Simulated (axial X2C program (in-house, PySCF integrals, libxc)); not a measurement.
**Relativistic diatomic calculation, with input and output: HsS⁻**

- system: HsS⁻, single determinant with Ω = 7/2. The distance is the PBE0 minimum at charge −1.
- method: expectation values, HF and Kohn-Sham, two-component X2C with atomic mean-field Coulomb and Gaunt terms, Hs dyall-acv3z, S dyall-av3z (cores contracted) (axial X2C program (in-house, PySCF integrals, libxc))

## Results in brief

- outcome: converged; the levels of theory disagree widely; a filled level lies above zero
- hardware: 1 thread of Arm Neoverse N1, 54 GiB of memory available, shared host
- wall time: 34 s
- peak memory: 0.58 GiB

## Notes

The highest filled level (PBE0, up to 0.38 eV) lies above zero. That is common for anions, where the functional's self-interaction leaves the outer electrons unbound; only the finite basis holds them, so such levels depend on it.

## Input
```
{"zs": [108, 16], "q": -1, "bas": ["dyall-acv3z", "dyall-av3z"], "r0": 2.19, "levels": ["PBE0", "HF", "BP86", "BHandHLYP", "LDA"], "nst": 3}
```

The line is the task of a batch: nuclear charges, charge, bases, the levels to run, a first guess of the distance and further settings. This report covers the levels named above. The log is that of the reference distance.

The run was one of a batch that the task file lists, launched with:
```bash
python <driver script> task.json out
```

## Output
```
two-component X2C + atomic mean field  PBE0
basis functions 292  fitting functions 1307  grid points 5082
iter        total energy     max residual
   1     -43169.512102762     8.25e+01
   2     -43172.680027266     6.63e+01
   3     -43174.409149500     3.68e+01
   4     -43174.991691846     9.84e+00
   5     -43175.384087458     7.58e+00
   6     -43175.566445100     3.09e+00
   7     -43175.583204246     5.13e+00
   8     -43175.609317055     1.53e+00
   9     -43175.612701435     1.88e+00
  10     -43175.616567978     1.11e+00
  11     -43175.618419169     4.43e-01
  12     -43175.619799890     4.19e-01
  13     -43175.620031996     4.54e-01
  14     -43175.620669032     1.63e-01
  15     -43175.620749064     2.95e-01
  16     -43175.620955913     1.92e-01
  17     -43175.620986379     1.13e-01
  18     -43175.621085891     3.52e-02
  19     -43175.621096832     8.12e-02
  20     -43175.621120962     5.36e-02
  21     -43175.621121774     6.21e-02
  22     -43175.621130935     1.65e-02
  23     -43175.621132421     1.97e-02
  24     -43175.621133946     1.81e-02
  25     -43175.621134073     1.80e-02
  26     -43175.621135046     2.11e-03
  27     -43175.621135234     3.63e-03
  28     -43175.621135362     2.79e-03
  29     -43175.621135415     1.74e-03
  30     -43175.621135448     9.69e-04
  31     -43175.621135462     1.03e-03
  32     -43175.621135471     3.15e-04
  33     -43175.621135475     2.53e-04
  34     -43175.621135476     5.48e-04
  35     -43175.621135477     4.09e-04
  36     -43175.621135478     5.66e-04
  37     -43175.621135478     3.68e-04
  38     -43175.621135479     3.42e-04
  39     -43175.621135479     1.40e-04
  40     -43175.621135479     9.89e-05
  41     -43175.621135479     1.27e-04
  42     -43175.621135479     3.83e-05
  43     -43175.621135479     9.87e-05
  44     -43175.621135479     3.25e-05
  45     -43175.621135479     3.59e-05
  46     -43175.621135479     9.70e-06
converged
one-electron -58984.90245574  Coulomb 16135.44550177  exact exchange -170.01850919  xc functional -524.26122775  nuclear repulsion 422.75460956  atomic mean-field constant -54.63905414
```

## Expectation values by level of theory

```
                                             quantity   PBE0     HF   BP86  BHandHLYP    LDA
effective field for an electron dipole moment (GV/cm)    149    660   93.8        285    115
           field gradient at the first nucleus (a.u.)   4.94   1.04   6.19       2.72   6.29
          field gradient at the second nucleus (a.u.)  0.627  0.607  0.604      0.582  0.579
                           A∥/gI, first nucleus (MHz)   81.3    418   35.8       24.2  −86.3
                          A∥/gI, second nucleus (MHz)  −6.05  −13.6  −7.06      −3.77  −7.63
```

Each column comes from one determinant with 3 or more unpaired spinors, which can mix states, in a basis with contracted cores. The levels disagree widely: the effective field runs from 93.8 to 660 GV/cm, A∥/gI at the first nucleus runs from −86.3 to 418 MHz and the field gradient at the first nucleus runs from 1.04 to 6.29 a.u. They may not all have settled in the same state, and these values aren't reliable properties of the molecule.

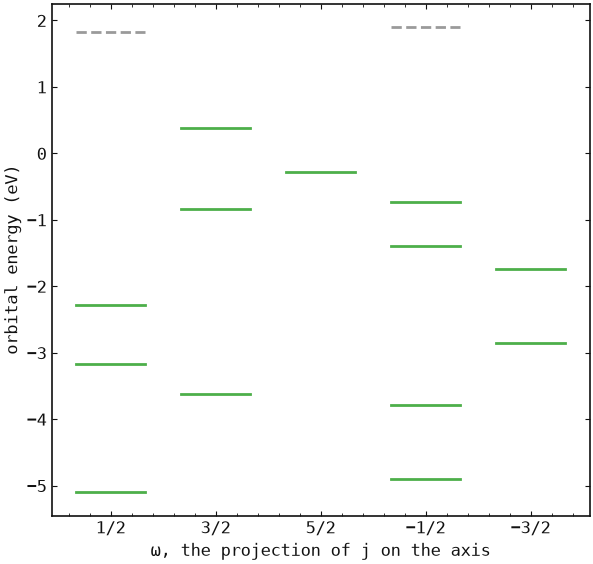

Fig. 1: Orbital energies (PBE0) near the frontier at 2.16 Å, filled (solid) and empty (dashed). The highest filled spinor (3/2; 66 % Hs d, 17 % S p) lies at 0.38 eV, the lowest empty one (1/2; 69 % Hs p, 15 % Hs d) at 1.82 eV. A filled level above zero is held only by the finite basis .
